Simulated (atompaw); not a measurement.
## Ra: pseudopotential generation

System: radium (Ra, Z = 88), core [Rn], reference valence 6d0 7s2 7p0, valence charge 2.
Method: PAW (atompaw) potential, LDA (PW92), scalar-relativistic, made with atompaw 4.2.0.5.

## Input file
```
Ra 88
LDA-PW scalarrelativistic loggrid 2001 logderivrange -2 5 176
7 7 6 4 0 0
7 1 0
6 2 0
0 0 0
c
c
c
c
c
c
v
c
c
c
c
c
v
c
c
c
v
c
2
3.00 2.15 2.00 2.70
y
1.5
n
y
0.35
n
y
2.55
n
custom rrkj gramschmidtortho sinc
bessel
3.00
3.00
3.00
3.00
3.00
3.00
```

The lines that ask for output files, and the closing END, are left off the end of the input.

Hardware: 1 CPU thread, shared host.

Command:
```bash
atompaw < Ra.input > Ra.log
```

## Log
```
 Completed calculations for Ra (AE)

 Exchange-correlation type: LDA, Perdew-Wang correlation

 Radial integration grid is logarithmic
 r0 =   7.8597703E-05 h =   6.9165979E-03   n =      2001 rmax =   8.0000000E+01

 Scalar relativistic calculation

 AEatom converged in  36 iterations
   nz     =  88.00
   delta  =       6.654850044467E-15

 All Electron Orbital energies:
  n  l      occupancy      energy
  1  0      2.0000000E+00 -7.6560023E+03
  2  0      2.0000000E+00 -1.4070868E+03
  3  0      2.0000000E+00 -3.4900588E+02
  4  0      2.0000000E+00 -8.5559969E+01
  5  0      2.0000000E+00 -1.7827535E+01
  6  0      2.0000000E+00 -2.5863523E+00
  7  0      2.0000000E+00 -2.5143430E-01
  2  1      6.0000000E+00 -1.1854919E+03
  3  1      6.0000000E+00 -2.8679216E+02
  4  1      6.0000000E+00 -6.5209637E+01
  5  1      6.0000000E+00 -1.1730774E+01
  6  1      6.0000000E+00 -1.2276457E+00
  7  1      0.0000000E+00 -7.7699489E-02
  3  2      1.0000000E+01 -2.2915751E+02
  4  2      1.0000000E+01 -4.3515286E+01
  5  2      1.0000000E+01 -5.0901574E+00
  6  2      0.0000000E+00 -1.0531551E-01
  4  3      1.4000000E+01 -2.0050084E+01

 Total energy
   Total                    :   -49923.06241425548069

 ---
 Completed calculations for Ra (SC)

 Exchange-correlation type: LDA, Perdew-Wang correlation

 Radial integration grid is logarithmic
 r0 =   7.8597703E-05 h =   6.9165979E-03   n =      2001 rmax =   8.0000000E+01

 Scalar relativistic calculation

 SCatom converged in   4 iterations
   nz     =  88.00
   delta  =       1.121388966960E-15

 Valence Electron Orbital energies:
  n  l      occupancy      energy
   7  0      2.0000000E+00 -2.5143430E-01
   7  1      0.0000000E+00 -7.7699489E-02
   6  2      0.0000000E+00 -1.0531551E-01

 Total energy
   Total                    :   -49923.06241425532789
   Valence                  :     -847.54107254588200

 PAW parameters:
       lmax =            2
         rc =    3.0148020275862750
        irc =         1527
   rc_shape =    2.1630671760539535
    rc_vloc =    2.0045944171288959
    rc_core =    2.7176902524774609
   Vloc: truncated form - Vps(r)=A.sin(qr)/r for r<rc
   Projector type: RRKJ pseudization + Gram-Schmidt ortho.
   Sinc^2 compensation charge shape zeroed at   2.1631E+00

 Number of basis functions     6
 No.   n  nodes  l      Energy         Cp coeff         Occ
  1    7    6    0   -0.2514343E+00  0.1000000E+01  0.2000000E+01
  2  999    7    0    0.1500000E+01  0.6382983E+00  0.0000000E+00
  3    7    5    1   -0.7769949E-01  0.1000000E+01  0.0000000E+00
  4  999    6    1    0.3500000E+00 -0.1179510E-02  0.0000000E+00
  5    6    3    2   -0.1053155E+00  0.1000000E+01  0.0000000E+00
  6  999    4    2    0.2550000E+01  0.4696394E-01  0.0000000E+00

 Eigenvalues of overlap operator (in the basis of projectors):
    1       -4.36461356E-01
    2        4.71801378E-02
    3        4.92904435E-02
    4        1.30506955E+00
    5        1.72884464E+00
    6        5.18840587E+00

The overlap operator has at least one negative eigenvalue!
It might be not positive definite...
Program is stopping.
This probably means that your projectors are too similar
or that your PAW basis is incomplete.
Advice: try to change your input parameters (f.i. : reference energies).
```

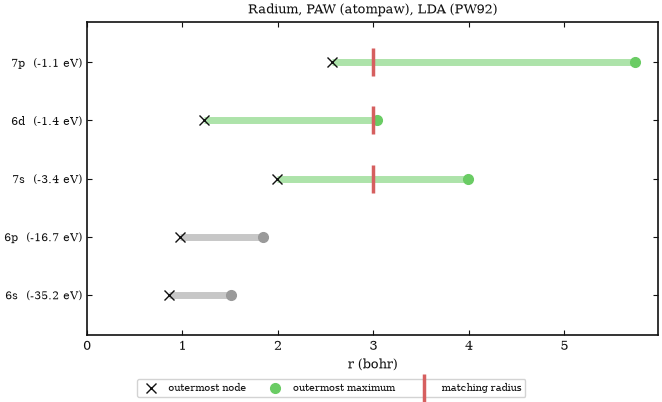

*Outer shells of the all-electron reference atom: each bar runs from the outermost node (or the nucleus) to the outermost maximum of u(r); the tick is the radius chosen for the pseudo-wave. Shells without a tick have no pseudo-wave of their own. Levels, nodes and maxima are from ld1.x, scalar-relativistic.*

- Radii against the shells: 7s: 3.00 bohr, between node and maximum; 6d: 3.00 bohr, between node and maximum; 7p: 3.00 bohr, between node and maximum.

## Outcome

```tsv
quantity	value
outcome	ended with an error
wall time	13 s
```

## What went wrong

The generator stopped with the message “atompaw: The overlap operator has at least one negative eigenvalue!”. In words: the overlap operator built from these waves and projectors is not positive definite.
